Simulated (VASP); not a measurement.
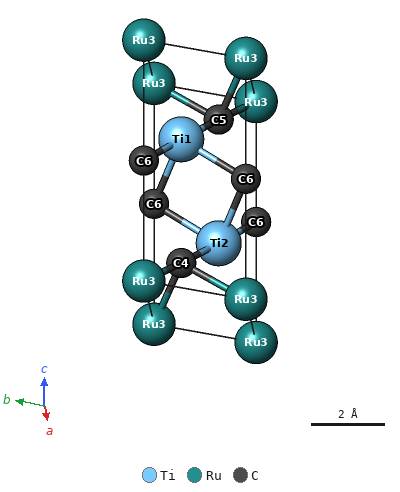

The input geometry (ball-and-stick view of the cell of the calculation, seen at an oblique angle; atoms are numbered from 1 in the order of the input). An atom can appear more than once, as a periodic image.

## Run report: Ti2RuC3, geometry relaxation (part 1 of 2)

Ti2RuC3 (P-3m1, 6 atoms in the cell), computed with Kohn-Sham DFT of a periodic cell, PBE, VASP PAW PBE potentials, recommended, no spin polarisation (VASP 6.6.1).

The structure was built on a prototype by a generator; it need not be a known phase. The run did not end well.

### INCAR
```
ALGO = Fast ; EDIFF = 1E-8
EDIFFG = -0.002 ; ENCUT = 520
GGA = PE ; IBRION = 2
ISIF = 3 ; ISMEAR = 0
KPAR = 4 ; LASPH = True
LCHARG = False ; LREAL = False
LWAVE = False ; NELM = 60
NSW = 40 ; PREC = Accurate
SIGMA = 0.1
```

### KPOINTS
```
k-points
0
Gamma
  12 12 4
```

### POSCAR
```
Ti2RuC3
1.0
    3.1094430000      0.0000000000      0.0000000000
   -1.5547210000      2.6928560000      0.0000000000
    0.0000000000      0.0000000000      7.2207900000
Ti Ru C
2 1 3
Direct
    0.3333330000      0.6666670000      0.6733400000
    0.6666670000      0.3333330000      0.3266600000
    0.0000000000      0.0000000000      0.0000000000
    0.3333330000      0.6666670000      0.1597100000
    0.6666670000      0.3333330000      0.8402900000
    0.0000000000      0.0000000000      0.5000000000
```

Run on 4 threads of Intel Xeon (Granite Rapids), 192 GiB of memory available, shared host.

Command:
```bash
cat potpaw_PBE.64/Ti_sv/POTCAR potpaw_PBE.64/Ru_pv/POTCAR potpaw_PBE.64/C/POTCAR > POTCAR
mpirun -np 4 vasp_std > vasp.out
```

### OSZICAR
```
N       E                     dE             d eps       ncg     rms          rms(c)
DAV:   1     0.627002592206E+03    0.62700E+03   -0.25897E+04  4140   0.198E+03
DAV:   2     0.150896714466E+02   -0.61191E+03   -0.59730E+03  4188   0.588E+02
DAV:   3    -0.626389006339E+02   -0.77729E+02   -0.75928E+02  7008   0.172E+02
DAV:   4    -0.684223591360E+02   -0.57835E+01   -0.56683E+01  5738   0.426E+01
DAV:   5    -0.687131041137E+02   -0.29074E+00   -0.29051E+00  5944   0.884E+00    0.380E+01
RMM:   6    -0.576368921501E+02    0.11076E+02   -0.11296E+02  5397   0.598E+01    0.184E+01
RMM:   7    -0.549991082014E+02    0.26378E+01   -0.17840E+01  4947   0.249E+01    0.942E+00
RMM:   8    -0.543460316415E+02    0.65308E+00   -0.34965E+00  5382   0.122E+01    0.592E+00
RMM:   9    -0.541134534491E+02    0.23258E+00   -0.16164E+00  5612   0.649E+00    0.265E+00
RMM:  10    -0.541596264951E+02   -0.46173E-01   -0.66982E-01  6597   0.337E+00    0.111E+00
RMM:  11    -0.541780810674E+02   -0.18455E-01   -0.22947E-01  6592   0.199E+00    0.564E-01
RMM:  12    -0.541867896485E+02   -0.87086E-02   -0.79860E-02  6572   0.128E+00    0.273E-01
RMM:  13    -0.541892025919E+02   -0.24129E-02   -0.36991E-02  6649   0.819E-01    0.754E-02
RMM:  14    -0.541907367971E+02   -0.15342E-02   -0.16681E-02  7155   0.495E-01    0.769E-02
RMM:  15    -0.541913688586E+02   -0.63206E-03   -0.70355E-03  7090   0.327E-01    0.403E-02
RMM:  16    -0.541916870252E+02   -0.31817E-03   -0.36375E-03  6813   0.263E-01    0.452E-02
RMM:  17    -0.541918790460E+02   -0.19202E-03   -0.21939E-03  7099   0.183E-01    0.313E-02
RMM:  18    -0.541919863711E+02   -0.10733E-03   -0.11871E-03  7047   0.130E-01    0.168E-02
RMM:  19    -0.541920524906E+02   -0.66120E-04   -0.73097E-04  7171   0.984E-02    0.199E-02
RMM:  20    -0.541920911895E+02   -0.38699E-04   -0.43269E-04  7005   0.770E-02    0.166E-02
RMM:  21    -0.541921153393E+02   -0.24150E-04   -0.27520E-04  6728   0.672E-02    0.283E-03
RMM:  22    -0.541921310807E+02   -0.15741E-04   -0.17600E-04  6839   0.493E-02    0.438E-03
RMM:  23    -0.541921411714E+02   -0.10091E-04   -0.11194E-04  6482   0.388E-02    0.829E-03
RMM:  24    -0.541921479742E+02   -0.68027E-05   -0.75149E-05  6104   0.318E-02    0.996E-03
RMM:  25    -0.541921522977E+02   -0.43235E-05   -0.48293E-05  6205   0.267E-02    0.961E-03
RMM:  26    -0.541921552288E+02   -0.29311E-05   -0.33029E-05  6214   0.228E-02    0.874E-03
RMM:  27    -0.541921572191E+02   -0.19903E-05   -0.21867E-05  5640   0.187E-02    0.100E-02
RMM:  28    -0.541921584355E+02   -0.12164E-05   -0.15102E-05  6510   0.178E-02    0.637E-03
RMM:  29    -0.541921592669E+02   -0.83143E-06   -0.10306E-05  5875   0.149E-02    0.412E-03
RMM:  30    -0.541921598391E+02   -0.57220E-06   -0.70614E-06  5866   0.128E-02    0.294E-03
RMM:  31    -0.541921602400E+02   -0.40086E-06   -0.48547E-06  5486   0.109E-02    0.237E-03
RMM:  32    -0.541921605351E+02   -0.29511E-06   -0.34347E-06  5346   0.966E-03    0.229E-03
RMM:  33    -0.541921607414E+02   -0.20628E-06   -0.23938E-06  5196   0.858E-03    0.238E-03
RMM:  34    -0.541921608835E+02   -0.14213E-06   -0.17750E-06  5178   0.789E-03    0.309E-03
RMM:  35    -0.541921610303E+02   -0.14675E-06   -0.14264E-06  5961   0.822E-03    0.820E-04
RMM:  36    -0.541921611066E+02   -0.76378E-07   -0.96832E-07  5122   0.708E-03    0.281E-04
RMM:  37    -0.541921611456E+02   -0.38960E-07   -0.66710E-07  4894   0.641E-03    0.498E-04
RMM:  38    -0.541921611773E+02   -0.31739E-07   -0.49918E-07  4771   0.602E-03    0.633E-04
RMM:  39    -0.541921611957E+02   -0.18398E-07   -0.41307E-07  4859   0.572E-03    0.646E-04
RMM:  40    -0.541921612129E+02   -0.17188E-07   -0.33894E-07  4807   0.544E-03    0.522E-04
RMM:  41    -0.541921612278E+02   -0.14901E-07   -0.28863E-07  4617   0.525E-03    0.501E-04
RMM:  42    -0.541921612491E+02   -0.21278E-07   -0.28053E-07  4841   0.520E-03    0.491E-04
RMM:  43    -0.541921612642E+02   -0.15129E-07   -0.23071E-07  4700   0.509E-03    0.458E-04
RMM:  44    -0.541921612758E+02   -0.11550E-07   -0.22796E-07  4734   0.509E-03    0.201E-04
RMM:  45    -0.541921612850E+02   -0.92286E-08   -0.21159E-07  4735   0.503E-03    0.194E-04
RMM:  46    -0.541921612924E+02   -0.73906E-08   -0.20778E-07  4590   0.501E-03    0.127E-04
RMM:  47    -0.541921612993E+02   -0.68858E-08   -0.20668E-07  4650   0.496E-03    0.174E-04
RMM:  48    -0.541921613057E+02   -0.64219E-08   -0.19100E-07  4612   0.494E-03    0.132E-04
RMM:  49    -0.541921613121E+02   -0.64365E-08   -0.16407E-07  4432   0.488E-03    0.173E-04
RMM:  50    -0.541921613155E+02   -0.33378E-08   -0.17543E-07  4481   0.489E-03    0.130E-04
RMM:  51    -0.541921613165E+02   -0.98953E-09   -0.13991E-07  4499   0.490E-03    0.207E-04
RMM:  52    -0.541921613199E+02   -0.34634E-08   -0.17490E-07  4598   0.490E-03    0.174E-04
RMM:  53    -0.541921613239E+02   -0.39990E-08   -0.16467E-07  4495   0.486E-03    0.211E-04
RMM:  54    -0.541921613276E+02   -0.36525E-08   -0.15532E-07  4425   0.479E-03    0.159E-04
RMM:  55    -0.541921613263E+02    0.12715E-08   -0.12944E-07  4389   0.482E-03    0.195E-04
RMM:  56    -0.541921613280E+02   -0.16753E-08   -0.14992E-07  4549   0.487E-03    0.116E-04
RMM:  57    -0.541921613283E+02   -0.36380E-09   -0.14751E-07  4440   0.485E-03    0.156E-04
RMM:  58    -0.541921613349E+02   -0.65374E-08   -0.18691E-07  4513   0.482E-03    0.116E-04
RMM:  59    -0.541921613350E+02   -0.12733E-09   -0.12099E-07  4292   0.474E-03    0.148E-04
RMM:  60    -0.541921613335E+02    0.15580E-08   -0.15211E-07  4466   0.479E-03
   1 F= -.54192161E+02 E0= -.54183859E+02  d E =-.541922E+02
```

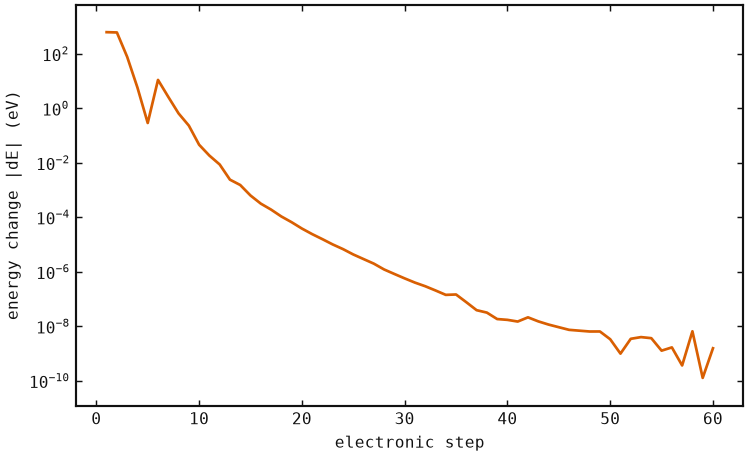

Convergence of the self-consistent field: energy change |dE| against the electronic step. It takes 60 electronic steps. The density is held fixed in the first few steps, and dE rises again when its update begins.

### Parts of OUTCAR
```
EDIFF = 1E-8
   EDIFFG = -0.002
   ENCUT = 520
   GGA = PE
   IBRION = 2
   ISIF = 3
   ISMEAR = 0
   LASPH = True
   LREAL = False
   NELM = 60
   NSW = 40
   PREC = Accurate

 ion  position               nearest neighbor table
   1  0.333  0.667  0.673-   5 2.16   5 2.16   5 2.16   6 2.19   6 2.19   6 2.19   3 2.96   3 2.96
                             3 2.96
   2  0.667  0.333  0.327-   4 2.16   4 2.16   4 2.16   6 2.19   6 2.19   6 2.19   3 2.96   3 2.96
                             3 2.96
   3  0.000  0.000  0.000-   4 2.13   5 2.13   4 2.13   5 2.13   5 2.13   4 2.13   1 2.96   2 2.96
                             1 2.96   2 2.96   1 2.96   2 2.96
   4  0.333  0.667  0.160-   3 2.13   3 2.13   3 2.13   2 2.16   2 2.16   2 2.16
   5  0.667  0.333  0.840-   3 2.13   3 2.13   3 2.13   1 2.16   1 2.16   1 2.16
   6  0.000  0.000  0.500-   1 2.19   2 2.19   1 2.19   2 2.19   2 2.19   1 2.19

  LATTYP: Found a hexagonal cell.
 ALAT       =     3.1094430000
 C/A-ratio  =     2.3222133353

  Lattice vectors:

 A1 = (   3.1094430000,   0.0000000000,   0.0000000000)
 A2 = (  -1.5547210000,   2.6928560000,   0.0000000000)
 A3 = (   0.0000000000,   0.0000000000,   7.2207900000)

Analysis of symmetry for initial positions (statically):
=====================================================================
 Subroutine PRICEL returns:
 Original cell was already a primitive cell.

 Routine SETGRP: Setting up the symmetry group for a
 hexagonal supercell.

 Subroutine GETGRP returns: Found 12 space group operations
 (whereof 12 operations were pure point group operations)
 out of a pool of 24 trial point group operations.

The static configuration has the point symmetry D_3d.

Analysis of symmetry for dynamics (positions and initial velocities):
=====================================================================
 Subroutine PRICEL returns:
 Original cell was already a primitive cell.

 Routine SETGRP: Setting up the symmetry group for a
 hexagonal supercell.

 Subroutine GETGRP returns: Found 12 space group operations
 (whereof 12 operations were pure point group operations)
 out of a pool of 24 trial point group operations.

The dynamic configuration has the point symmetry D_3d.

 Subroutine INISYM returns: Found 12 space group operations
 (whereof 12 operations are pure point group operations),
 and found     1 'primitive' translations

----------------------------------------------------------------------------------------

                                     Primitive cell

  volume of cell :      60.4617

  direct lattice vectors                    reciprocal lattice vectors
     3.109443000  0.000000000  0.000000000     0.321601007  0.185676412  0.000000000
    -1.554721000  2.692856000  0.000000000     0.000000000  0.371352943  0.000000000
     0.000000000  0.000000000  7.220790000     0.000000000  0.000000000  0.138489002

  length of vectors
     3.109443000  3.109442205  7.220790000     0.371352848  0.371352943  0.138489002

  position of ions in fractional coordinates (direct lattice)
     0.333333000  0.666667000  0.673340000
     0.666667000  0.333333000  0.326660000
     0.000000000  0.000000000  0.000000000
     0.333333000  0.666667000  0.159710000
     0.666667000  0.333333000  0.840290000
     0.000000000  0.000000000  0.500000000

  ion indices of the primitive-cell ions
   primitive index   ion index
                 1           1
                 2           2
                 3           3
                 4           4
                 5           5
                 6           6

----------------------------------------------------------------------------------------

 KPOINTS: k-points

Automatic generation of k-mesh.
 Grid dimensions read from file:
 generate k-points for:   12   12    4

 Generating k-lattice:

  Cartesian coordinates                     Fractional coordinates (reciprocal lattice)
     0.026800084  0.015473034  0.000000000     0.083333333  0.000000000  0.000000000
     0.000000000  0.030946079  0.000000000     0.000000000  0.083333333  0.000000000
     0.000000000  0.000000000  0.034622250     0.000000000  0.000000000  0.250000000

  Length of vectors
     0.030946071  0.030946079  0.034622250

  Shift w.r.t. Gamma in fractional coordinates (k-lattice)
     0.000000000  0.000000000  0.000000000

 Subroutine IBZKPT returns following result:
 ===========================================

 Found     69 irreducible k-points:

 Following reciprocal coordinates:
            Coordinates               Weight
  0.000000  0.000000  0.000000      1.000000
  0.083333 -0.000000  0.000000      6.000000
  0.166667 -0.000000  0.000000      6.000000
  0.250000 -0.000000  0.000000      6.000000
  0.333333 -0.000000  0.000000      6.000000
  0.416667  0.000000  0.000000      6.000000
  0.500000 -0.000000  0.000000      3.000000
  0.083333  0.083333  0.000000      6.000000
  0.166667  0.083333  0.000000     12.000000
  0.250000  0.083333  0.000000     12.000000
  0.333333  0.083333  0.000000     12.000000
  0.416667  0.083333  0.000000     12.000000
  0.166667  0.166667  0.000000      6.000000
  0.250000  0.166667  0.000000     12.000000
  0.333333  0.166667  0.000000     12.000000
  0.416667  0.166667  0.000000      6.000000
  0.250000  0.250000  0.000000      6.000000
  0.333333  0.250000  0.000000     12.000000
  0.333333  0.333333  0.000000      2.000000
  0.000000  0.000000  0.250000      2.000000
  0.083333 -0.000000  0.250000      6.000000
  0.000000  0.083333  0.250000      6.000000
  0.166667 -0.000000  0.250000      6.000000
  0.000000  0.166667  0.250000      6.000000
 [... further k-points ...]
```

Run time: the PBE phonon run behind this lasted 64 s of wall time on 4 MPI ranks of Intel Xeon 6975P-C (Granite Rapids). The machine was shared, so the time is rough.
